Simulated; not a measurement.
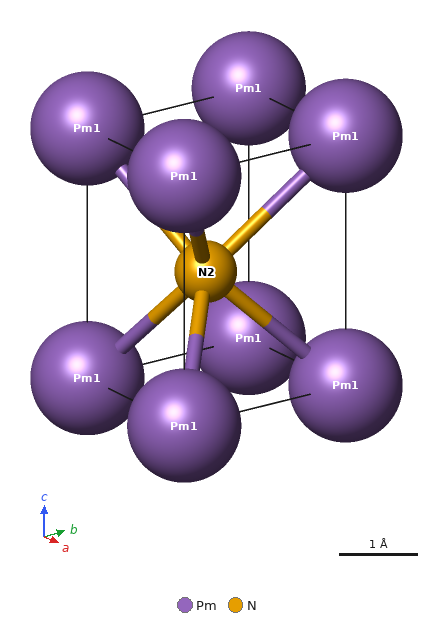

The structure (ball-and-stick view of the cell of the calculation, seen slightly off an axis; atoms are numbered from 1 in the order of the input). An atom can appear more than once, as a periodic image.

**Run report: PmN, single-point calculation (part 1 of 2)**

PmN (2 atoms in the cell), computed with DFT PBE, spin-orbit coupling, plane waves, PAW.

The structure was built on a prototype by a generator; it need not be a known phase. The run did not end well. It belongs to a series of runs on one base structure; here: from atoms, symmetry kept, no search. Figures and captions count atoms from 1; the log counts them from 0 in places.

**Input file**
```yaml
crystal:
  lattice:
    - [3.36896832, 0.0, 0.0]
    - [-1.68448416, 2.91761215, 0.0]
    - [0.0, 0.0, 3.28794617]
  atoms:
    - { symbol: Pm, position: [0.0, 0.0, 0.0], spin: 4.0, spin_axis: [0.707107, 0.707107, 0.0] }
    - { symbol: "N", position: [0.6666666667, 0.3333333333, 0.5] }
basis:
  ecutwfc: 600
  ecutrho_ratio: 5
kpoints:
  mp_grid: { grid: [6, 6, 6] }
hamiltonian:
  xc: pbe
scf:
  occupations: { method: gaussian, width: 0.05 }
  lower_state_search: "off"
  max_iter: 150
output:
  forces: true
  stress: true
  eigenvalues: true
  populations: true
  hubbard: { sites: [{ site: 0, l: f }] }
magnetization:
  noncollinear: true
  spin_orbit: true
```

Launched with:
```bash
dft run input.yaml --threads 2 --pin off --max-ram 3072MiB --backend cpu --events-out ev --progress --plain --runs-dir out
```

**Output**
```
Warning: output.stress: scf.convergence.dr2_threshold = 1e-7 eV (the SCF's general default) is looser than the 2e-10 eV advised for a printed stress (1e-10 eV for each atom of the cell: 2). What an SCF threshold leaves in a stress goes as its square root, and in the free energy as the threshold itself, and one threshold admits the most on a small cell: of the crystals measured, under no hybrid functional and no lock of the moments, on runs that ended without the residual-converged pass, on stresses that held no estimate of that error, the worst erred by over 100 MPa in a component at 1e-7 eV an atom and by under 5 at 1e-10. Set scf.convergence.dr2_threshold to 2e-10 eV or tighter. The threshold is an SCF's pass mark: one that does not reach it within its budget of iterations ends unconverged, or closes short of it on a stop that the run arms, and scf.convergence.dr2_threshold's page says what that costs each kind of run
[file] this Pm record was made without spin-orbit coupling; `kind: paw_fr` adds it as the record is read, from Dirac's equation in the record's own atom, whose core, if it has one, the run makes anew. Of the levels of its occupied shells there the farthest stands 0.1 meV from Dirac's. The smallest eigenvalue of the overlap operator is 0.90 of the record's own where it falls most (a record is refused under 0.4). Made by another construction than the usual one (theory page, A scalar-relativistic PAW file under spin-orbit coupling): l = 1, j = 1/2 (softer than the usual ones). Its core relaxation uses linear combinations of the record's partial waves. In the norm weighted by the core density, the largest difference between a combination and its j-resolved wave is 33.2 % of the wave's norm, and the squared difference is 11.00 % of the squared norm (a record is refused if the latter exceeds 50 %). These figures do not bound the error of the energy that core relaxation gains (theory page, Core relaxation under spin–orbit coupling). Subtract no energies of this run and one that reads the element another way.
Pm: projections on atomic orbitals take those of the free atom [Kr 4d10] 4f5 5s2 5p6 5d0 6s2, of charge +0.00 (hamiltonian.pseudopotentials.projection_atoms); the dataset's partial waves leave at most 2.7e-5 of an orbital's norm unspanned inside its sphere
band count auto-derived: 36, from the close of a first SCF at 28 (N_el = 20.0; filled up to band 20; 28 by the electrons, moments and atoms)
Engine: dft, aarch64-unknown-linux-gnu
Pseudopotentials: kind: paw_fr
Pseudopotential: Pm, paw, valence charge 15, recommended cutoff 590 eV (normal), Pm.paw
Pseudopotential: N, paw_fr, valence charge 5, recommended cutoff 420 eV (normal), N.paw#standard-fr
Functional definition: PBE
  parameter kappa = 0.804
  parameter beta = 0.06672455060314922
  exchange = pbe_x(kappa = kappa, mu = beta*pi^2/3)
  correlation = pbe_c(beta = beta)
Crystal: 2 atoms, lattice volume = 32.318 Å³
Basis set: ecut = 600 eV, 1081 PW (Γ), exchange–correlation on 64×64×60 points (8 copies of the dense FFT grid, shifted against one another)
Bands: 28, of which v1, the nominal top of the filled ones, is band 20 counted from 1 (19 counted from 0)
Symmetry: 1 space group operations + 1 with time reversal
Magnetic group: BNS 6.20 (UNI 27), of the structure as read, at distance tolerance 3.2e-5 Å
k-points: 120 of 216 (time reversal used)
Projection manifold: j_resolved (fully-relativistic pseudo-atomic orbitals)
Non-local potential: Pm, projectors of the file, resolved by j, l = 0: 3, l = 1: 6, l = 2: 6, l = 3: 8
Non-local potential: N, projectors of the file, l = 0: 2, l = 1: 4, l = 2: 2
PAW form: soft (Blöchl's): semilocal exchange-correlation on the pseudo side does not see the compensation charge
PAW one-centre angular grid: Pm, 590 points (default); XC on 160 Gauss nodes
PAW one-centre angular grid: N, 110 points (default); XC on 64 Gauss nodes
Initial density: superposition of atomic densities (chi_scale 0.1, normalization cell)
Starting moments: Σ|m| = 4 μB on 1 of 2 sites
Initial wavefunctions: pseudopotential atomic-orbital guess
Cores: held in this SCF; they relax later in the solve
Functional: x = pbe(κ = 0.804, μ = 0.2195149727645171), c = pbe(β = 0.06672455060314922)
```

Cost: the run behind this (2 atoms in its input) was stopped at its time limit after 4.6 min of wall time on 2 threads of Arm Neoverse N1, with a peak memory of 1 GiB. The host was shared, so the time is rough. The program was a development build.
